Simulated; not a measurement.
Run report: CH₄Cl₂Sn, molecular dynamics (part 1 of 5)

System: CH₄Cl₂Sn.
Method: RKS B3LYP-D4/def2-SVP.

It belongs to a series of runs on one base structure; here: dynamics from the highest image of the converged band.

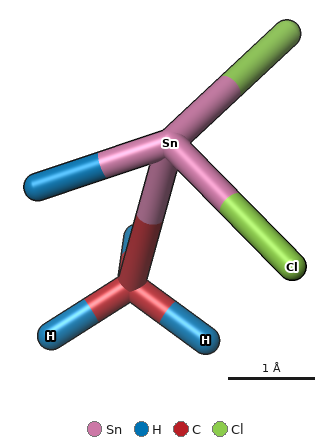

The starting structure (stick view, seen at a tilt). Sticks mark near contacts. Bond lengths as drawn: Cl–Sn 2.37 Å, C–H 1.10 Å, C–Sn 2.45 Å and H–Sn 1.70 Å.

### Results in brief

- outcome: finished
- mean temperature over the second half: 1898 K
- trajectory: 200 steps, 100 fs
- ensemble: nve
- temperature in the input: 300.0 K
- time step: 0.5 fs
- potential energy (last step): −31975.2708 eV
- mean-field energy (last step): −31974.9326 eV
- largest force (length of the vector) (last step): 2.672 eV/Å
- hardware: 2 threads of Arm Neoverse V2, 24 GiB of memory available, shared host
- wall time: 9.4 min (CPU time 18 min)
- peak memory: 0.22 GiB

So short a trajectory is not equilibrated.

### The input
```yaml
crystal:
  periodic: [false, false, false]
  atoms:
    - { symbol: Sn, position_ang: [-0.316317, -0.020237, 0.598249] }
    - { symbol: H, position_ang: [0.747889, 0.034774, 1.919091] }
    - { symbol: C, position_ang: [2.123679, 0.010014, 0.438731] }
    - { symbol: H, position_ang: [2.401286, -1.040883, 0.283751] }
    - { symbol: H, position_ang: [2.191158, 0.610914, -0.481115] }
    - { symbol: H, position_ang: [2.703319, 0.479438, 1.244713] }
    - { symbol: Cl, position_ang: [-0.581801, 1.874706, -0.800337] }
    - { symbol: Cl, position_ang: [-0.464415, -1.948726, -0.768383] }
basis:
  gaussian: { orbitals: def2-SVP }
hamiltonian:
  xc: b3lyp
  dispersion: d4
md:
  timestep: 0.5
  n_steps: 200
  ensemble: nve
  temperature: 300.0
  initial_velocities: maxwell_boltzmann
  seed: 6862
```

Command:
```bash
dft run input.yaml --threads 2 --pin off --max-ram 3072MiB --backend cpu --events-out ev --progress --plain --runs-dir out
```

### The program's output
```
Engine: dft, aarch64-unknown-linux-gnu
Functional definition: B3LYP
  parameter a0 = 0.2
  parameter ax = 0.72
  parameter ac = 0.81
  exchange = (1 - a0 - ax)*slater_x + ax*b88_x + a0*exact_x
  correlation = (1 - ac)*vwn_rpa_c + ac*lyp_c
1090 factors; integrals over basis functions are off by at most 4.2e-4 eV
mean field evaluation 1: about -31963.3998 eV, gradient 5.6e1 eV
mean field evaluation 2: about -31939.0956 eV, gradient 9.1e1 eV
mean field evaluation 4: about -31972.0943 eV, gradient 1.3e1 eV
mean field evaluation 8: about -31972.7237 eV, gradient 2.5e-1 eV
mean field evaluation 16: about -31972.7239 eV, gradient 3.0e-5 eV
mean field -31972.72388855 eV, -1174.9759310134 hartree, gradient 3.1e-5 eV, S^2 0.000000; 0 other end points of the search recorded, 0 dependent functions left out
the calculation of the forces begins
reference -31972.72413214 eV, -1174.9759399654 hartree; 33, 33 occupied and 63, 63 virtual orbitals, 1090 factors
md step     0: t =     0.00 fs  T =   300.0 K  F+E_penalty+E_count = -31973.07253123 eV  E_kin = 0.232668 eV  conserved = -31972.83986324 eV  (29 SCF iters)
these checks for a lower state are left out or cut short: starts, cluster_reference, orbital_swaps, neighbouring_geometries, increment
1090 factors; integrals over basis functions are off by at most 3.9e-4 eV
mean field -31972.71858067 eV, -1174.9757359527 hartree, gradient 2.5e-5 eV, S^2 0.000000; 0 other end points of the search recorded, 0 dependent functions left out
the calculation of the forces begins
reference -31972.71882426 eV, -1174.9757449043 hartree; 33, 33 occupied and 63, 63 virtual orbitals, 1090 factors
md step     1: t =     0.50 fs  T =   292.9 K  F+E_penalty+E_count = -31973.06692189 eV  E_kin = 0.227127 eV  conserved = -31972.83979528 eV  (32 SCF iters, 3 dispersion substeps)
[... from here on the SCF iterations and repeated set-up lines of each step are left out, up to the last step ...]
md step     2: t =     1.00 fs  T =   273.1 K  F+E_penalty+E_count = -31973.05133217 eV  E_kin = 0.211824 eV  conserved = -31972.83950824 eV  (32 SCF iters, 3 dispersion substeps)
md step     3: t =     1.50 fs  T =   246.6 K  F+E_penalty+E_count = -31973.03036698 eV  E_kin = 0.191280 eV  conserved = -31972.83908740 eV  (32 SCF iters, 3 dispersion substeps)
md step     4: t =     2.00 fs  T =   221.7 K  F+E_penalty+E_count = -31973.01060883 eV  E_kin = 0.171907 eV  conserved = -31972.83870227 eV  (32 SCF iters, 3 dispersion substeps)
md step     5: t =     2.50 fs  T =   205.7 K  F+E_penalty+E_count = -31972.99801952 eV  E_kin = 0.159494 eV  conserved = -31972.83852545 eV  (32 SCF iters, 3 dispersion substeps)
md step     6: t =     3.00 fs  T =   202.1 K  F+E_penalty+E_count = -31972.99534390 eV  E_kin = 0.156716 eV  conserved = -31972.83862775 eV  (27 SCF iters, 3 dispersion substeps)
md step     7: t =     3.50 fs  T =   209.0 K  F+E_penalty+E_count = -31973.00104468 eV  E_kin = 0.162111 eV  conserved = -31972.83893395 eV  (27 SCF iters, 3 dispersion substeps)
md step     8: t =     4.00 fs  T =   220.7 K  F+E_penalty+E_count = -31973.01040675 eV  E_kin = 0.171128 eV  conserved = -31972.83927855 eV  (31 SCF iters, 3 dispersion substeps)
md step     9: t =     4.50 fs  T =   230.2 K  F+E_penalty+E_count = -31973.01801978 eV  E_kin = 0.178512 eV  conserved = -31972.83950798 eV  (32 SCF iters, 3 dispersion substeps)
md step    10: t =     5.00 fs  T =   232.9 K  F+E_penalty+E_count = -31973.02014358 eV  E_kin = 0.180594 eV  conserved = -31972.83954975 eV  (32 SCF iters, 3 dispersion substeps)
md step    11: t =     5.50 fs  T =   227.6 K  F+E_penalty+E_count = -31973.01589804 eV  E_kin = 0.176481 eV  conserved = -31972.83941724 eV  (32 SCF iters, 3 dispersion substeps)
md step    12: t =     6.00 fs  T =   216.6 K  F+E_penalty+E_count = -31973.00714379 eV  E_kin = 0.167969 eV  conserved = -31972.83917484 eV  (32 SCF iters, 3 dispersion substeps)
md step    13: t =     6.50 fs  T =   204.5 K  F+E_penalty+E_count = -31972.99753645 eV  E_kin = 0.158637 eV  conserved = -31972.83889926 eV  (32 SCF iters, 3 dispersion substeps)
md step    14: t =     7.00 fs  T =   196.9 K  F+E_penalty+E_count = -31972.99133676 eV  E_kin = 0.152681 eV  conserved = -31972.83865562 eV  (27 SCF iters, 3 dispersion substeps)
md step    15: t =     7.50 fs  T =   198.4 K  F+E_penalty+E_count = -31972.99236407 eV  E_kin = 0.153875 eV  conserved = -31972.83848902 eV  (27 SCF iters, 3 dispersion substeps)
md step    16: t =     8.00 fs  T =   212.5 K  F+E_penalty+E_count = -31973.00325318 eV  E_kin = 0.164829 eV  conserved = -31972.83842421 eV  (27 SCF iters, 3 dispersion substeps)
md step    17: t =     8.50 fs  T =   240.6 K  F+E_penalty+E_count = -31973.02503734 eV  E_kin = 0.186569 eV  conserved = -31972.83846794 eV  (26 SCF iters, 3 dispersion substeps)
md step    18: t =     9.00 fs  T =   281.6 K  F+E_penalty+E_count = -31973.05703688 eV  E_kin = 0.218428 eV  conserved = -31972.83860867 eV  (31 SCF iters, 3 dispersion substeps)
md step    19: t =     9.50 fs  T =   333.0 K  F+E_penalty+E_count = -31973.09705491 eV  E_kin = 0.258240 eV  conserved = -31972.83881490 eV  (31 SCF iters, 3 dispersion substeps)
md step    20: t =    10.00 fs  T =   390.5 K  F+E_penalty+E_count = -31973.14190852 eV  E_kin = 0.302876 eV  conserved = -31972.83903212 eV  (33 SCF iters, 3 dispersion substeps)
md step    21: t =    10.50 fs  T =   450.2 K  F+E_penalty+E_count = -31973.18832403 eV  E_kin = 0.349138 eV  conserved = -31972.83918558 eV  (33 SCF iters, 3 dispersion substeps)
md step    22: t =    11.00 fs  T =   509.2 K  F+E_penalty+E_count = -31973.23413068 eV  E_kin = 0.394935 eV  conserved = -31972.83919544 eV  (33 SCF iters, 3 dispersion substeps)
md step    23: t =    11.50 fs  T =   567.9 K  F+E_penalty+E_count = -31973.27948496 eV  E_kin = 0.440473 eV  conserved = -31972.83901169 eV  (33 SCF iters, 3 dispersion substeps)
md step    24: t =    12.00 fs  T =   630.4 K  F+E_penalty+E_count = -31973.32758815 eV  E_kin = 0.488931 eV  conserved = -31972.83865733 eV  (33 SCF iters, 3 dispersion substeps)
md step    25: t =    12.50 fs  T =   704.0 K  F+E_penalty+E_count = -31973.38425369 eV  E_kin = 0.546000 eV  conserved = -31972.83825328 eV  (33 SCF iters, 3 dispersion substeps)
md step    26: t =    13.00 fs  T =   796.9 K  F+E_penalty+E_count = -31973.45601866 eV  E_kin = 0.618035 eV  conserved = -31972.83798367 eV  (32 SCF iters, 3 dispersion substeps)
md step    27: t =    13.50 fs  T =   914.6 K  F+E_penalty+E_count = -31973.54735720 eV  E_kin = 0.709354 eV  conserved = -31972.83800303 eV  (32 SCF iters, 3 dispersion substeps)
md step    28: t =    14.00 fs  T =  1057.3 K  F+E_penalty+E_count = -31973.65837749 eV  E_kin = 0.820032 eV  conserved = -31972.83834521 eV  (32 SCF iters, 3 dispersion substeps)
md step    29: t =    14.50 fs  T =  1219.0 K  F+E_penalty+E_count = -31973.78432855 eV  E_kin = 0.945422 eV  conserved = -31972.83890617 eV  (32 SCF iters, 3 dispersion substeps)
md step    30: t =    15.00 fs  T =  1389.5 K  F+E_penalty+E_count = -31973.91715450 eV  E_kin = 1.077642 eV  conserved = -31972.83951253 eV  (31 SCF iters, 3 dispersion substeps)
md step    31: t =    15.50 fs  T =  1557.7 K  F+E_penalty+E_count = -31974.04810844 eV  E_kin = 1.208096 eV  conserved = -31972.84001293 eV  (32 SCF iters, 3 dispersion substeps)
md step    32: t =    16.00 fs  T =  1714.6 K  F+E_penalty+E_count = -31974.17007373 eV  E_kin = 1.329744 eV  conserved = -31972.84033017 eV  (31 SCF iters, 3 dispersion substeps)
md step    33: t =    16.50 fs  T =  1854.6 K  F+E_penalty+E_count = -31974.27878638 eV  E_kin = 1.438328 eV  conserved = -31972.84045868 eV  (29 SCF iters, 3 dispersion substeps)
md step    34: t =    17.00 fs  T =  1976.0 K  F+E_penalty+E_count = -31974.37293694 eV  E_kin = 1.532498 eV  conserved = -31972.84043885 eV  (30 SCF iters, 3 dispersion substeps)
md step    35: t =    17.50 fs  T =  2080.0 K  F+E_penalty+E_count = -31974.45352432 eV  E_kin = 1.613191 eV  conserved = -31972.84033344 eV  (30 SCF iters, 3 dispersion substeps)
md step    36: t =    18.00 fs  T =  2169.6 K  F+E_penalty+E_count = -31974.52285609 eV  E_kin = 1.682650 eV  conserved = -31972.84020646 eV  (30 SCF iters, 3 dispersion substeps)
md step    37: t =    18.50 fs  T =  2247.9 K  F+E_penalty+E_count = -31974.58352205 eV  E_kin = 1.743413 eV  conserved = -31972.84010899 eV  (30 SCF iters, 3 dispersion substeps)
md step    38: t =    19.00 fs  T =  2317.7 K  F+E_penalty+E_count = -31974.63755344 eV  E_kin = 1.797477 eV  conserved = -31972.84007637 eV  (30 SCF iters, 3 dispersion substeps)
md step    39: t =    19.50 fs  T =  2379.8 K  F+E_penalty+E_count = -31974.68583721 eV  E_kin = 1.845710 eV  conserved = -31972.84012744 eV  (27 SCF iters, 3 dispersion substeps)
md step    40: t =    20.00 fs  T =  2433.8 K  F+E_penalty+E_count = -31974.72781633 eV  E_kin = 1.887558 eV  conserved = -31972.84025871 eV  (30 SCF iters, 3 dispersion substeps)
md step    41: t =    20.50 fs  T =  2477.1 K  F+E_penalty+E_count = -31974.76156082 eV  E_kin = 1.921120 eV  conserved = -31972.84044107 eV  (30 SCF iters, 3 dispersion substeps)
md step    42: t =    21.00 fs  T =  2506.2 K  F+E_penalty+E_count = -31974.78429491 eV  E_kin = 1.943681 eV  conserved = -31972.84061381 eV  (30 SCF iters, 3 dispersion substeps)
md step    43: t =    21.50 fs  T =  2517.8 K  F+E_penalty+E_count = -31974.79340521 eV  E_kin = 1.952705 eV  conserved = -31972.84070040 eV  (30 SCF iters, 3 dispersion substeps)
md step    44: t =    22.00 fs  T =  2510.5 K  F+E_penalty+E_count = -31974.78769586 eV  E_kin = 1.947069 eV  conserved = -31972.84062695 eV  (30 SCF iters, 3 dispersion substeps)
md step    45: t =    22.50 fs  T =  2486.1 K  F+E_penalty+E_count = -31974.76849942 eV  E_kin = 1.928137 eV  conserved = -31972.84036224 eV  (30 SCF iters, 3 dispersion substeps)
md step    46: t =    23.00 fs  T =  2450.0 K  F+E_penalty+E_count = -31974.74005954 eV  E_kin = 1.900102 eV  conserved = -31972.83995737 eV  (30 SCF iters, 3 dispersion substeps)
md step    47: t =    23.50 fs  T =  2410.0 K  F+E_penalty+E_count = -31974.70867366 eV  E_kin = 1.869128 eV  conserved = -31972.83954537 eV  (30 SCF iters, 3 dispersion substeps)
md step    48: t =    24.00 fs  T =  2374.2 K  F+E_penalty+E_count = -31974.68065463 eV  E_kin = 1.841369 eV  conserved = -31972.83928515 eV  (30 SCF iters, 3 dispersion substeps)
md step    49: t =    24.50 fs  T =  2347.6 K  F+E_penalty+E_count = -31974.65997613 eV  E_kin = 1.820708 eV  conserved = -31972.83926781 eV  (30 SCF iters, 3 dispersion substeps)
md step    50: t =    25.00 fs  T =  2330.5 K  F+E_penalty+E_count = -31974.64693500 eV  E_kin = 1.807474 eV  conserved = -31972.83946092 eV  (30 SCF iters, 3 dispersion substeps)
md step    51: t =    25.50 fs  T =  2319.5 K  F+E_penalty+E_count = -31974.63862333 eV  E_kin = 1.798887 eV  conserved = -31972.83973666 eV  (30 SCF iters, 3 dispersion substeps)
md step    52: t =    26.00 fs  T =  2309.1 K  F+E_penalty+E_count = -31974.63082547 eV  E_kin = 1.790872 eV  conserved = -31972.83995303 eV  (30 SCF iters, 3 dispersion substeps)
md step    53: t =    26.50 fs  T =  2295.3 K  F+E_penalty+E_count = -31974.62016098 eV  E_kin = 1.780136 eV  conserved = -31972.84002483 eV  (30 SCF iters, 3 dispersion substeps)
md step    54: t =    27.00 fs  T =  2276.4 K  F+E_penalty+E_count = -31974.60542423 eV  E_kin = 1.765481 eV  conserved = -31972.83994333 eV  (30 SCF iters, 3 dispersion substeps)
md step    55: t =    27.50 fs  T =  2253.9 K  F+E_penalty+E_count = -31974.58778349 eV  E_kin = 1.748029 eV  conserved = -31972.83975488 eV  (30 SCF iters, 3 dispersion substeps)
md step    56: t =    28.00 fs  T =  2231.4 K  F+E_penalty+E_count = -31974.57011357 eV  E_kin = 1.730585 eV  conserved = -31972.83952849 eV  (30 SCF iters, 3 dispersion substeps)
md step    57: t =    28.50 fs  T =  2213.4 K  F+E_penalty+E_count = -31974.55594822 eV  E_kin = 1.716619 eV  conserved = -31972.83932950 eV  (27 SCF iters, 3 dispersion substeps)
md step    58: t =    29.00 fs  T =  2203.9 K  F+E_penalty+E_count = -31974.54845909 eV  E_kin = 1.709252 eV  conserved = -31972.83920673 eV  (30 SCF iters, 3 dispersion substeps)
md step    59: t =    29.50 fs  T =  2205.5 K  F+E_penalty+E_count = -31974.54966623 eV  E_kin = 1.710476 eV  conserved = -31972.83919059 eV  (30 SCF iters, 3 dispersion substeps)
md step    60: t =    30.00 fs  T =  2218.6 K  F+E_penalty+E_count = -31974.55992369 eV  E_kin = 1.720631 eV  conserved = -31972.83929288 eV  (30 SCF iters, 3 dispersion substeps)
md step    61: t =    30.50 fs  T =  2241.2 K  F+E_penalty+E_count = -31974.57769215 eV  E_kin = 1.738184 eV  conserved = -31972.83950797 eV  (30 SCF iters, 3 dispersion substeps)
md step    62: t =    31.00 fs  T =  2269.1 K  F+E_penalty+E_count = -31974.59964751 eV  E_kin = 1.759841 eV  conserved = -31972.83980694 eV  (30 SCF iters, 3 dispersion substeps)
md step    63: t =    31.50 fs  T =  2296.5 K  F+E_penalty+E_count = -31974.62121302 eV  E_kin = 1.781076 eV  conserved = -31972.84013652 eV  (30 SCF iters, 3 dispersion substeps)
md step    64: t =    32.00 fs  T =  2317.1 K  F+E_penalty+E_count = -31974.63746707 eV  E_kin = 1.797043 eV  conserved = -31972.84042449 eV  (30 SCF iters, 3 dispersion substeps)
md step    65: t =    32.50 fs  T =  2325.6 K  F+E_penalty+E_count = -31974.64424166 eV  E_kin = 1.803649 eV  conserved = -31972.84059226 eV  (30 SCF iters, 3 dispersion substeps)
md step    66: t =    33.00 fs  T =  2319.1 K  F+E_penalty+E_count = -31974.63917585 eV  E_kin = 1.798581 eV  conserved = -31972.84059444 eV  (30 SCF iters, 3 dispersion substeps)
md step    67: t =    33.50 fs  T =  2297.5 K  F+E_penalty+E_count = -31974.62231649 eV  E_kin = 1.781870 eV  conserved = -31972.84044658 eV  (30 SCF iters, 3 dispersion substeps)
md step    68: t =    34.00 fs  T =  2263.6 K  F+E_penalty+E_count = -31974.59582311 eV  E_kin = 1.755579 eV  conserved = -31972.84024364 eV  (30 SCF iters, 3 dispersion substeps)
md step    69: t =    34.50 fs  T =  2220.8 K  F+E_penalty+E_count = -31974.56252208 eV  E_kin = 1.722399 eV  conserved = -31972.84012330 eV  (30 SCF iters, 3 dispersion substeps)
md step    70: t =    35.00 fs  T =  2170.9 K  F+E_penalty+E_count = -31974.52384233 eV  E_kin = 1.683658 eV  conserved = -31972.84018432 eV  (30 SCF iters, 3 dispersion substeps)
md step    71: t =    35.50 fs  T =  2112.0 K  F+E_penalty+E_count = -31974.47839069 eV  E_kin = 1.637985 eV  conserved = -31972.84040552 eV  (29 SCF iters, 3 dispersion substeps)
md step    72: t =    36.00 fs  T =  2039.3 K  F+E_penalty+E_count = -31974.42229167 eV  E_kin = 1.581638 eV  conserved = -31972.84065354 eV  (30 SCF iters, 3 dispersion substeps)
md step    73: t =    36.50 fs  T =  1947.6 K  F+E_penalty+E_count = -31974.35120573 eV  E_kin = 1.510442 eV  conserved = -31972.84076365 eV  (30 SCF iters, 3 dispersion substeps)
md step    74: t =    37.00 fs  T =  1833.8 K  F+E_penalty+E_count = -31974.26285504 eV  E_kin = 1.422225 eV  conserved = -31972.84062995 eV  (30 SCF iters, 3 dispersion substeps)
md step    75: t =    37.50 fs  T =  1700.0 K  F+E_penalty+E_count = -31974.15871371 eV  E_kin = 1.318465 eV  conserved = -31972.84024848 eV  (30 SCF iters, 3 dispersion substeps)
md step    76: t =    38.00 fs  T =  1553.0 K  F+E_penalty+E_count = -31974.04414681 eV  E_kin = 1.204436 eV  conserved = -31972.83971120 eV  (28 SCF iters, 3 dispersion substeps)
md step    77: t =    38.50 fs  T =  1402.8 K  F+E_penalty+E_count = -31973.92708827 eV  E_kin = 1.087932 eV  conserved = -31972.83915618 eV  (30 SCF iters, 3 dispersion substeps)
md step    78: t =    39.00 fs  T =  1260.0 K  F+E_penalty+E_count = -31973.81595725 eV  E_kin = 0.977244 eV  conserved = -31972.83871324 eV  (30 SCF iters, 3 dispersion substeps)
md step    79: t =    39.50 fs  T =  1133.6 K  F+E_penalty+E_count = -31973.71764867 eV  E_kin = 0.879185 eV  conserved = -31972.83846320 eV  (30 SCF iters, 3 dispersion substeps)
md step    80: t =    40.00 fs  T =  1028.7 K  F+E_penalty+E_count = -31973.63621333 eV  E_kin = 0.797787 eV  conserved = -31972.83842600 eV  (30 SCF iters, 3 dispersion substeps)
md step    81: t =    40.50 fs  T =   946.3 K  F+E_penalty+E_count = -31973.57245039 eV  E_kin = 0.733879 eV  conserved = -31972.83857113 eV  (30 SCF iters, 3 dispersion substeps)
md step    82: t =    41.00 fs  T =   883.8 K  F+E_penalty+E_count = -31973.52428157 eV  E_kin = 0.685441 eV  conserved = -31972.83884078 eV  (30 SCF iters, 3 dispersion substeps)
md step    83: t =    41.50 fs  T =   836.1 K  F+E_penalty+E_count = -31973.48758970 eV  E_kin = 0.648420 eV  conserved = -31972.83916980 eV  (30 SCF iters, 3 dispersion substeps)
md step    84: t =    42.00 fs  T =   796.5 K  F+E_penalty+E_count = -31973.45723996 eV  E_kin = 0.617749 eV  conserved = -31972.83949127 eV  (30 SCF iters, 3 dispersion substeps)
md step    85: t =    42.50 fs  T =   758.7 K  F+E_penalty+E_count = -31973.42816041 eV  E_kin = 0.588423 eV  conserved = -31972.83973758 eV  (30 SCF iters, 3 dispersion substeps)
md step    86: t =    43.00 fs  T =   717.7 K  F+E_penalty+E_count = -31973.39644649 eV  E_kin = 0.556603 eV  conserved = -31972.83984382 eV  (31 SCF iters, 3 dispersion substeps)
md step    87: t =    43.50 fs  T =   671.3 K  F+E_penalty+E_count = -31973.36040068 eV  E_kin = 0.520636 eV  conserved = -31972.83976483 eV  (31 SCF iters, 3 dispersion substeps)
md step    88: t =    44.00 fs  T =   621.1 K  F+E_penalty+E_count = -31973.32122004 eV  E_kin = 0.481715 eV  conserved = -31972.83950490 eV  (31 SCF iters, 3 dispersion substeps)
md step    89: t =    44.50 fs  T =   572.2 K  F+E_penalty+E_count = -31973.28288833 eV  E_kin = 0.443749 eV  conserved = -31972.83913916 eV  (31 SCF iters, 3 dispersion substeps)
md step    90: t =    45.00 fs  T =   531.5 K  F+E_penalty+E_count = -31973.25099521 eV  E_kin = 0.412200 eV  conserved = -31972.83879480 eV  (31 SCF iters, 3 dispersion substeps)
md step    91: t =    45.50 fs  T =   505.7 K  F+E_penalty+E_count = -31973.23079243 eV  E_kin = 0.392203 eV  conserved = -31972.83858941 eV  (31 SCF iters, 3 dispersion substeps)
md step    92: t =    46.00 fs  T =   498.8 K  F+E_penalty+E_count = -31973.22541888 eV  E_kin = 0.386855 eV  conserved = -31972.83856406 eV  (31 SCF iters, 3 dispersion substeps)
md step    93: t =    46.50 fs  T =   511.4 K  F+E_penalty+E_count = -31973.23526115 eV  E_kin = 0.396592 eV  conserved = -31972.83866872 eV  (32 SCF iters, 3 dispersion substeps)
md step    94: t =    47.00 fs  T =   541.4 K  F+E_penalty+E_count = -31973.25866757 eV  E_kin = 0.419858 eV  conserved = -31972.83880967 eV  (31 SCF iters, 3 dispersion substeps)
md step    95: t =    47.50 fs  T =   586.0 K  F+E_penalty+E_count = -31973.29335181 eV  E_kin = 0.454440 eV  conserved = -31972.83891151 eV  (28 SCF iters, 3 dispersion substeps)
md step    96: t =    48.00 fs  T =   642.9 K  F+E_penalty+E_count = -31973.33756940 eV  E_kin = 0.498622 eV  conserved = -31972.83894778 eV  (31 SCF iters, 3 dispersion substeps)
md step    97: t =    48.50 fs  T =   711.3 K  F+E_penalty+E_count = -31973.39057107 eV  E_kin = 0.551636 eV  conserved = -31972.83893473 eV  (32 SCF iters, 3 dispersion substeps)
md step    98: t =    49.00 fs  T =   791.0 K  F+E_penalty+E_count = -31973.45240312 eV  E_kin = 0.613498 eV  conserved = -31972.83890543 eV  (31 SCF iters, 3 dispersion substeps)
md step    99: t =    49.50 fs  T =   882.6 K  F+E_penalty+E_count = -31973.52342582 eV  E_kin = 0.684539 eV  conserved = -31972.83888687 eV  (31 SCF iters, 3 dispersion substeps)
md step   100: t =    50.00 fs  T =   986.4 K  F+E_penalty+E_count = -31973.60389026 eV  E_kin = 0.764998 eV  conserved = -31972.83889225 eV  (30 SCF iters, 3 dispersion substeps)
md step   101: t =    50.50 fs  T =  1102.1 K  F+E_penalty+E_count = -31973.69370743 eV  E_kin = 0.854782 eV  conserved = -31972.83892516 eV  (31 SCF iters, 3 dispersion substeps)
md step   102: t =    51.00 fs  T =  1229.3 K  F+E_penalty+E_count = -31973.79236112 eV  E_kin = 0.953373 eV  conserved = -31972.83898785 eV  (30 SCF iters, 3 dispersion substeps)
```
